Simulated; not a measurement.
Run report: Si$_{5}$H$_{13}$F, molecular dynamics (part 1 of 3)

Si$_{5}$H$_{13}$F, computed with RKS B3LYP-D4/6-31G*.

It belongs to a series of runs on one base structure; here: dynamics from the highest image of the converged band. Figures and captions count atoms from 1; the log counts them from 0 in places.

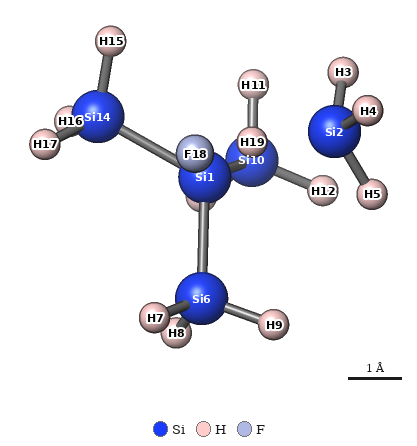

Figure 1. The starting structure (ball-and-stick view, seen at a tilt; atoms are numbered from 1 in the order of the input). Bond lengths as drawn: H–Si 1.48 to 1.49 Å and Si–Si 2.34 to 2.38 Å.

## Input
```yaml
crystal:
  periodic: [false, false, false]
  atoms:
    - { symbol: Si, position_ang: [0.16154, -0.462425, -0.006133] }
    - { symbol: Si, position_ang: [0.038445, 0.228862, 2.620823] }
    - { symbol: H, position_ang: [-1.389112, 0.630889, 2.710036] }
    - { symbol: H, position_ang: [0.4065, -0.44849, 3.901238] }
    - { symbol: H, position_ang: [0.893891, 1.433545, 2.48055] }
    - { symbol: Si, position_ang: [2.321134, 0.036137, -0.765061] }
    - { symbol: H, position_ang: [3.098653, -1.194878, -1.058797] }
    - { symbol: H, position_ang: [2.212037, 0.857797, -2.002454] }
    - { symbol: H, position_ang: [3.040131, 0.830677, 0.26747] }
    - { symbol: Si, position_ang: [-1.105188, 1.542713, -0.248869] }
    - { symbol: H, position_ang: [-2.524473, 1.330128, 0.14513] }
    - { symbol: H, position_ang: [-0.576088, 2.721561, 0.487976] }
    - { symbol: H, position_ang: [-1.06726, 1.842022, -1.710352] }
    - { symbol: Si, position_ang: [-1.136147, -1.974375, -1.254709] }
    - { symbol: H, position_ang: [-2.190826, -2.534808, -0.367147] }
    - { symbol: H, position_ang: [-1.805024, -1.276406, -2.389048] }
    - { symbol: H, position_ang: [-0.31203, -3.091689, -1.784641] }
    - { symbol: F, position_ang: [0.735506, -2.140816, 0.976626] }
    - { symbol: H, position_ang: [0.453412, -1.252943, 1.711861] }
basis:
  gaussian: { orbitals: "6-31G*" }
hamiltonian:
  xc: b3lyp
  dispersion: d4
md:
  timestep: 0.5
  n_steps: 200
  ensemble: nve
  temperature: 300.0
  initial_velocities: maxwell_boltzmann
  seed: 3009
```

Command:
```bash
dft run input.yaml --threads 4 --pin off --max-ram 5120MiB --backend cpu --events-out ev --progress --plain --runs-dir out
```

## The program's output
```
Engine: dft, x86_64-unknown-linux-gnu
Functional definition: B3LYP
  parameter a0 = 0.2
  parameter ax = 0.72
  parameter ac = 0.81
  exchange = (1 - a0 - ax)*slater_x + ax*b88_x + a0*exact_x
  correlation = (1 - ac)*vwn_rpa_c + ac*lyp_c
1441 factors; integrals over basis functions are off by at most 7.5e-4 eV
mean field evaluation 1: about -42313.2560 eV, gradient 2.9e1 eV
mean field evaluation 2: about -42310.6589 eV, gradient 5.3e1 eV
mean field evaluation 4: about -42314.9676 eV, gradient 1.9e0 eV
mean field evaluation 8: about -42315.0019 eV, gradient 1.1e-1 eV
mean field evaluation 16: about -42315.0020 eV, gradient 2.0e-5 eV
mean field -42315.00197775 eV, -1555.0476405440 hartree, gradient 2.0e-5 eV, S^2 0.000000; 0 other end points of the search recorded, 0 dependent functions left out
the calculation of the forces begins
reference -42315.00234688 eV, -1555.0476541089 hartree; 46, 46 occupied and 90, 90 virtual orbitals, 1441 factors
md step     0: t =     0.00 fs  T =   300.0 K  F+E_penalty+E_count = -42315.96816445 eV  E_kin = 0.659226 eV  conserved = -42315.30893846 eV  (26 SCF iters)
these checks for a lower state are left out or cut short: starts, cluster_reference, orbital_swaps, neighbouring_geometries, increment
1441 factors; integrals over basis functions are off by at most 7.5e-4 eV
mean field -42314.99316240 eV, -1555.0473165857 hartree, gradient 1.3e-5 eV, S^2 0.000000; 0 other end points of the search recorded, 0 dependent functions left out
the calculation of the forces begins
reference -42314.99353115 eV, -1555.0473301369 hartree; 46, 46 occupied and 90, 90 virtual orbitals, 1441 factors
md step     1: t =     0.50 fs  T =   296.2 K  F+E_penalty+E_count = -42315.95974186 eV  E_kin = 0.650849 eV  conserved = -42315.30889272 eV  (30 SCF iters, 3 dispersion substeps)
[... from here on the SCF iterations and repeated set-up lines of each step are left out, up to the last step ...]
md step     2: t =     1.00 fs  T =   285.2 K  F+E_penalty+E_count = -42315.93533956 eV  E_kin = 0.626638 eV  conserved = -42315.30870173 eV  (30 SCF iters, 3 dispersion substeps)
md step     3: t =     1.50 fs  T =   268.4 K  F+E_penalty+E_count = -42315.89809022 eV  E_kin = 0.589703 eV  conserved = -42315.30838749 eV  (29 SCF iters, 3 dispersion substeps)
md step     4: t =     2.00 fs  T =   248.0 K  F+E_penalty+E_count = -42315.85304259 eV  E_kin = 0.545042 eV  conserved = -42315.30800044 eV  (30 SCF iters, 3 dispersion substeps)
md step     5: t =     2.50 fs  T =   227.0 K  F+E_penalty+E_count = -42315.80634846 eV  E_kin = 0.498735 eV  conserved = -42315.30761394 eV  (26 SCF iters, 3 dispersion substeps)
md step     6: t =     3.00 fs  T =   207.9 K  F+E_penalty+E_count = -42315.76411149 eV  E_kin = 0.456803 eV  conserved = -42315.30730803 eV  (26 SCF iters, 3 dispersion substeps)
md step     7: t =     3.50 fs  T =   193.0 K  F+E_penalty+E_count = -42315.73115051 eV  E_kin = 0.424006 eV  conserved = -42315.30714493 eV  (26 SCF iters, 3 dispersion substeps)
md step     8: t =     4.00 fs  T =   183.3 K  F+E_penalty+E_count = -42315.71003591 eV  E_kin = 0.402885 eV  conserved = -42315.30715094 eV  (25 SCF iters, 3 dispersion substeps)
md step     9: t =     4.50 fs  T =   179.0 K  F+E_penalty+E_count = -42315.70069690 eV  E_kin = 0.393392 eV  conserved = -42315.30730476 eV  (24 SCF iters, 3 dispersion substeps)
md step    10: t =     5.00 fs  T =   178.9 K  F+E_penalty+E_count = -42315.70072363 eV  E_kin = 0.393172 eV  conserved = -42315.30755207 eV  (25 SCF iters, 3 dispersion substeps)
md step    11: t =     5.50 fs  T =   181.3 K  F+E_penalty+E_count = -42315.70620152 eV  E_kin = 0.398377 eV  conserved = -42315.30782478 eV  (26 SCF iters, 3 dispersion substeps)
md step    12: t =     6.00 fs  T =   184.2 K  F+E_penalty+E_count = -42315.71276954 eV  E_kin = 0.404708 eV  conserved = -42315.30806134 eV  (26 SCF iters, 3 dispersion substeps)
md step    13: t =     6.50 fs  T =   185.8 K  F+E_penalty+E_count = -42315.71658470 eV  E_kin = 0.408363 eV  conserved = -42315.30822134 eV  (26 SCF iters, 3 dispersion substeps)
md step    14: t =     7.00 fs  T =   185.1 K  F+E_penalty+E_count = -42315.71499030 eV  E_kin = 0.406705 eV  conserved = -42315.30828532 eV  (30 SCF iters, 3 dispersion substeps)
md step    15: t =     7.50 fs  T =   181.4 K  F+E_penalty+E_count = -42315.70685330 eV  E_kin = 0.398602 eV  conserved = -42315.30825124 eV  (30 SCF iters, 3 dispersion substeps)
md step    16: t =     8.00 fs  T =   175.0 K  F+E_penalty+E_count = -42315.69262453 eV  E_kin = 0.384496 eV  conserved = -42315.30812879 eV  (30 SCF iters, 3 dispersion substeps)
md step    17: t =     8.50 fs  T =   166.7 K  F+E_penalty+E_count = -42315.67420530 eV  E_kin = 0.366270 eV  conserved = -42315.30793516 eV  (30 SCF iters, 3 dispersion substeps)
md step    18: t =     9.00 fs  T =   157.9 K  F+E_penalty+E_count = -42315.65467712 eV  E_kin = 0.346984 eV  conserved = -42315.30769290 eV  (28 SCF iters, 3 dispersion substeps)
md step    19: t =     9.50 fs  T =   150.4 K  F+E_penalty+E_count = -42315.63791824 eV  E_kin = 0.330484 eV  conserved = -42315.30743446 eV  (30 SCF iters, 3 dispersion substeps)
md step    20: t =    10.00 fs  T =   146.0 K  F+E_penalty+E_count = -42315.62809223 eV  E_kin = 0.320894 eV  conserved = -42315.30719775 eV  (30 SCF iters, 3 dispersion substeps)
md step    21: t =    10.50 fs  T =   146.5 K  F+E_penalty+E_count = -42315.62903498 eV  E_kin = 0.322011 eV  conserved = -42315.30702439 eV  (28 SCF iters, 3 dispersion substeps)
md step    22: t =    11.00 fs  T =   153.2 K  F+E_penalty+E_count = -42315.64358658 eV  E_kin = 0.336635 eV  conserved = -42315.30695135 eV  (28 SCF iters, 3 dispersion substeps)
md step    23: t =    11.50 fs  T =   166.5 K  F+E_penalty+E_count = -42315.67298920 eV  E_kin = 0.365979 eV  conserved = -42315.30701031 eV  (28 SCF iters, 3 dispersion substeps)
md step    24: t =    12.00 fs  T =   186.2 K  F+E_penalty+E_count = -42315.71645675 eV  E_kin = 0.409251 eV  conserved = -42315.30720538 eV  (27 SCF iters, 3 dispersion substeps)
md step    25: t =    12.50 fs  T =   211.0 K  F+E_penalty+E_count = -42315.77108884 eV  E_kin = 0.463570 eV  conserved = -42315.30751849 eV  (26 SCF iters, 3 dispersion substeps)
md step    26: t =    13.00 fs  T =   238.6 K  F+E_penalty+E_count = -42315.83215946 eV  E_kin = 0.524252 eV  conserved = -42315.30790757 eV  (27 SCF iters, 3 dispersion substeps)
md step    27: t =    13.50 fs  T =   266.4 K  F+E_penalty+E_count = -42315.89377701 eV  E_kin = 0.585463 eV  conserved = -42315.30831415 eV  (27 SCF iters, 3 dispersion substeps)
md step    28: t =    14.00 fs  T =   291.8 K  F+E_penalty+E_count = -42315.94980816 eV  E_kin = 0.641136 eV  conserved = -42315.30867199 eV  (28 SCF iters, 3 dispersion substeps)
md step    29: t =    14.50 fs  T =   312.2 K  F+E_penalty+E_count = -42315.99491215 eV  E_kin = 0.685994 eV  conserved = -42315.30891800 eV  (26 SCF iters, 3 dispersion substeps)
md step    30: t =    15.00 fs  T =   326.1 K  F+E_penalty+E_count = -42316.02550576 eV  E_kin = 0.716498 eV  conserved = -42315.30900733 eV  (25 SCF iters, 3 dispersion substeps)
md step    31: t =    15.50 fs  T =   332.9 K  F+E_penalty+E_count = -42316.04046196 eV  E_kin = 0.731542 eV  conserved = -42315.30892016 eV  (26 SCF iters, 3 dispersion substeps)
md step    32: t =    16.00 fs  T =   333.4 K  F+E_penalty+E_count = -42316.04139338 eV  E_kin = 0.732722 eV  conserved = -42315.30867160 eV  (26 SCF iters, 3 dispersion substeps)
md step    33: t =    16.50 fs  T =   329.5 K  F+E_penalty+E_count = -42316.03240186 eV  E_kin = 0.724089 eV  conserved = -42315.30831245 eV  (26 SCF iters, 3 dispersion substeps)
md step    34: t =    17.00 fs  T =   323.7 K  F+E_penalty+E_count = -42316.01927889 eV  E_kin = 0.711358 eV  conserved = -42315.30792047 eV  (25 SCF iters, 3 dispersion substeps)
md step    35: t =    17.50 fs  T =   318.9 K  F+E_penalty+E_count = -42316.00827708 eV  E_kin = 0.700691 eV  conserved = -42315.30758634 eV  (24 SCF iters, 3 dispersion substeps)
md step    36: t =    18.00 fs  T =   317.3 K  F+E_penalty+E_count = -42316.00470350 eV  E_kin = 0.697314 eV  conserved = -42315.30738999 eV  (24 SCF iters, 3 dispersion substeps)
md step    37: t =    18.50 fs  T =   320.5 K  F+E_penalty+E_count = -42316.01169604 eV  E_kin = 0.704321 eV  conserved = -42315.30737467 eV  (24 SCF iters, 3 dispersion substeps)
md step    38: t =    19.00 fs  T =   328.6 K  F+E_penalty+E_count = -42316.02955068 eV  E_kin = 0.722017 eV  conserved = -42315.30753416 eV  (24 SCF iters, 3 dispersion substeps)
md step    39: t =    19.50 fs  T =   340.4 K  F+E_penalty+E_count = -42316.05581265 eV  E_kin = 0.747999 eV  conserved = -42315.30781323 eV  (23 SCF iters, 3 dispersion substeps)
md step    40: t =    20.00 fs  T =   354.0 K  F+E_penalty+E_count = -42316.08610641 eV  E_kin = 0.777974 eV  conserved = -42315.30813226 eV  (27 SCF iters, 3 dispersion substeps)
md step    41: t =    20.50 fs  T =   367.2 K  F+E_penalty+E_count = -42316.11538741 eV  E_kin = 0.806979 eV  conserved = -42315.30840823 eV  (24 SCF iters, 3 dispersion substeps)
md step    42: t =    21.00 fs  T =   378.0 K  F+E_penalty+E_count = -42316.13921315 eV  E_kin = 0.830628 eV  conserved = -42315.30858510 eV  (28 SCF iters, 3 dispersion substeps)
md step    43: t =    21.50 fs  T =   385.0 K  F+E_penalty+E_count = -42316.15464646 eV  E_kin = 0.846007 eV  conserved = -42315.30863953 eV  (27 SCF iters, 3 dispersion substeps)
md step    44: t =    22.00 fs  T =   387.8 K  F+E_penalty+E_count = -42316.16064757 eV  E_kin = 0.852068 eV  conserved = -42315.30857968 eV  (28 SCF iters, 3 dispersion substeps)
md step    45: t =    22.50 fs  T =   386.6 K  F+E_penalty+E_count = -42316.15799328 eV  E_kin = 0.849562 eV  conserved = -42315.30843151 eV  (27 SCF iters, 3 dispersion substeps)
md step    46: t =    23.00 fs  T =   382.6 K  F+E_penalty+E_count = -42316.14890354 eV  E_kin = 0.840677 eV  conserved = -42315.30822655 eV  (26 SCF iters, 3 dispersion substeps)
md step    47: t =    23.50 fs  T =   377.1 K  F+E_penalty+E_count = -42316.13655863 eV  E_kin = 0.828564 eV  conserved = -42315.30799442 eV  (27 SCF iters, 3 dispersion substeps)
md step    48: t =    24.00 fs  T =   371.7 K  F+E_penalty+E_count = -42316.12462807 eV  E_kin = 0.816869 eV  conserved = -42315.30775940 eV  (24 SCF iters, 3 dispersion substeps)
md step    49: t =    24.50 fs  T =   368.3 K  F+E_penalty+E_count = -42316.11685691 eV  E_kin = 0.809313 eV  conserved = -42315.30754361 eV  (24 SCF iters, 3 dispersion substeps)
md step    50: t =    25.00 fs  T =   368.3 K  F+E_penalty+E_count = -42316.11669067 eV  E_kin = 0.809321 eV  conserved = -42315.30736973 eV  (25 SCF iters, 3 dispersion substeps)
md step    51: t =    25.50 fs  T =   373.0 K  F+E_penalty+E_count = -42316.12691096 eV  E_kin = 0.819653 eV  conserved = -42315.30725781 eV  (26 SCF iters, 3 dispersion substeps)
md step    52: t =    26.00 fs  T =   383.2 K  F+E_penalty+E_count = -42316.14929566 eV  E_kin = 0.842070 eV  conserved = -42315.30722552 eV  (25 SCF iters, 3 dispersion substeps)
md step    53: t =    26.50 fs  T =   399.1 K  F+E_penalty+E_count = -42316.18434154 eV  E_kin = 0.877059 eV  conserved = -42315.30728261 eV  (28 SCF iters, 3 dispersion substeps)
md step    54: t =    27.00 fs  T =   420.4 K  F+E_penalty+E_count = -42316.23112719 eV  E_kin = 0.923702 eV  conserved = -42315.30742531 eV  (29 SCF iters, 3 dispersion substeps)
md step    55: t =    27.50 fs  T =   445.9 K  F+E_penalty+E_count = -42316.28738048 eV  E_kin = 0.979744 eV  conserved = -42315.30763689 eV  (28 SCF iters, 3 dispersion substeps)
md step    56: t =    28.00 fs  T =   474.1 K  F+E_penalty+E_count = -42316.34975378 eV  E_kin = 1.041864 eV  conserved = -42315.30789008 eV  (28 SCF iters, 3 dispersion substeps)
md step    57: t =    28.50 fs  T =   503.4 K  F+E_penalty+E_count = -42316.41425781 eV  E_kin = 1.106104 eV  conserved = -42315.30815369 eV  (28 SCF iters, 3 dispersion substeps)
md step    58: t =    29.00 fs  T =   531.7 K  F+E_penalty+E_count = -42316.47676341 eV  E_kin = 1.168368 eV  conserved = -42315.30839575 eV  (28 SCF iters, 3 dispersion substeps)
md step    59: t =    29.50 fs  T =   557.4 K  F+E_penalty+E_count = -42316.53350706 eV  E_kin = 1.224916 eV  conserved = -42315.30859110 eV  (28 SCF iters, 3 dispersion substeps)
md step    60: t =    30.00 fs  T =   579.2 K  F+E_penalty+E_count = -42316.58154337 eV  E_kin = 1.272831 eV  conserved = -42315.30871217 eV  (28 SCF iters, 3 dispersion substeps)
md step    61: t =    30.50 fs  T =   596.3 K  F+E_penalty+E_count = -42316.61916657 eV  E_kin = 1.310430 eV  conserved = -42315.30873631 eV  (26 SCF iters, 3 dispersion substeps)
md step    62: t =    31.00 fs  T =   608.7 K  F+E_penalty+E_count = -42316.64624546 eV  E_kin = 1.337594 eV  conserved = -42315.30865141 eV  (28 SCF iters, 3 dispersion substeps)
md step    63: t =    31.50 fs  T =   617.0 K  F+E_penalty+E_count = -42316.66437486 eV  E_kin = 1.355908 eV  conserved = -42315.30846673 eV  (28 SCF iters, 3 dispersion substeps)
md step    64: t =    32.00 fs  T =   622.8 K  F+E_penalty+E_count = -42316.67668702 eV  E_kin = 1.368466 eV  conserved = -42315.30822117 eV  (28 SCF iters, 3 dispersion substeps)
md step    65: t =    32.50 fs  T =   627.7 K  F+E_penalty+E_count = -42316.68721296 eV  E_kin = 1.379232 eV  conserved = -42315.30798088 eV  (28 SCF iters, 3 dispersion substeps)
md step    66: t =    33.00 fs  T =   633.5 K  F+E_penalty+E_count = -42316.69985424 eV  E_kin = 1.392033 eV  conserved = -42315.30782086 eV  (28 SCF iters, 3 dispersion substeps)
md step    67: t =    33.50 fs  T =   641.4 K  F+E_penalty+E_count = -42316.71724729 eV  E_kin = 1.409454 eV  conserved = -42315.30779351 eV  (30 SCF iters, 3 dispersion substeps)
md step    68: t =    34.00 fs  T =   651.7 K  F+E_penalty+E_count = -42316.73994672 eV  E_kin = 1.432036 eV  conserved = -42315.30791078 eV  (29 SCF iters, 3 dispersion substeps)
md step    69: t =    34.50 fs  T =   663.6 K  F+E_penalty+E_count = -42316.76624254 eV  E_kin = 1.458103 eV  conserved = -42315.30813905 eV  (30 SCF iters, 3 dispersion substeps)
md step    70: t =    35.00 fs  T =   675.5 K  F+E_penalty+E_count = -42316.79267399 eV  E_kin = 1.484258 eV  conserved = -42315.30841550 eV  (28 SCF iters, 3 dispersion substeps)
md step    71: t =    35.50 fs  T =   685.5 K  F+E_penalty+E_count = -42316.81499561 eV  E_kin = 1.506327 eV  conserved = -42315.30866907 eV  (28 SCF iters, 3 dispersion substeps)
md step    72: t =    36.00 fs  T =   691.9 K  F+E_penalty+E_count = -42316.82923432 eV  E_kin = 1.520384 eV  conserved = -42315.30885030 eV  (28 SCF iters, 3 dispersion substeps)
md step    73: t =    36.50 fs  T =   693.3 K  F+E_penalty+E_count = -42316.83249381 eV  E_kin = 1.523560 eV  conserved = -42315.30893429 eV  (28 SCF iters, 3 dispersion substeps)
md step    74: t =    37.00 fs  T =   689.2 K  F+E_penalty+E_count = -42316.82338814 eV  E_kin = 1.514472 eV  conserved = -42315.30891613 eV  (28 SCF iters, 3 dispersion substeps)
md step    75: t =    37.50 fs  T =   679.6 K  F+E_penalty+E_count = -42316.80213775 eV  E_kin = 1.493331 eV  conserved = -42315.30880669 eV  (28 SCF iters, 3 dispersion substeps)
md step    76: t =    38.00 fs  T =   665.2 K  F+E_penalty+E_count = -42316.77042888 eV  E_kin = 1.461806 eV  conserved = -42315.30862239 eV  (28 SCF iters, 3 dispersion substeps)
md step    77: t =    38.50 fs  T =   647.5 K  F+E_penalty+E_count = -42316.73115883 eV  E_kin = 1.422776 eV  conserved = -42315.30838324 eV  (28 SCF iters, 3 dispersion substeps)
md step    78: t =    39.00 fs  T =   628.0 K  F+E_penalty+E_count = -42316.68812210 eV  E_kin = 1.380012 eV  conserved = -42315.30811000 eV  (28 SCF iters, 3 dispersion substeps)
md step    79: t =    39.50 fs  T =   608.8 K  F+E_penalty+E_count = -42316.64566505 eV  E_kin = 1.337836 eV  conserved = -42315.30782943 eV  (28 SCF iters, 3 dispersion substeps)
md step    80: t =    40.00 fs  T =   591.9 K  F+E_penalty+E_count = -42316.60828412 eV  E_kin = 1.300719 eV  conserved = -42315.30756484 eV  (26 SCF iters, 3 dispersion substeps)
md step    81: t =    40.50 fs  T =   579.3 K  F+E_penalty+E_count = -42316.58020544 eV  E_kin = 1.272859 eV  conserved = -42315.30734621 eV  (24 SCF iters, 3 dispersion substeps)
md step    82: t =    41.00 fs  T =   572.4 K  F+E_penalty+E_count = -42316.56493497 eV  E_kin = 1.257738 eV  conserved = -42315.30719708 eV  (24 SCF iters, 3 dispersion substeps)
md step    83: t =    41.50 fs  T =   572.4 K  F+E_penalty+E_count = -42316.56487689 eV  E_kin = 1.257741 eV  conserved = -42315.30713597 eV  (24 SCF iters, 3 dispersion substeps)
md step    84: t =    42.00 fs  T =   579.7 K  F+E_penalty+E_count = -42316.58106294 eV  E_kin = 1.273897 eV  conserved = -42315.30716618 eV  (24 SCF iters, 3 dispersion substeps)
```

Time and hardware: the B3LYP-D4/6-31G* dynamics run behind this (19 atoms in its input) took 8.9 min of wall time on 4 threads of Intel Xeon 6975P-C (Granite Rapids), with a peak memory of 0.44 GiB. The host was shared, and the program was a development build.
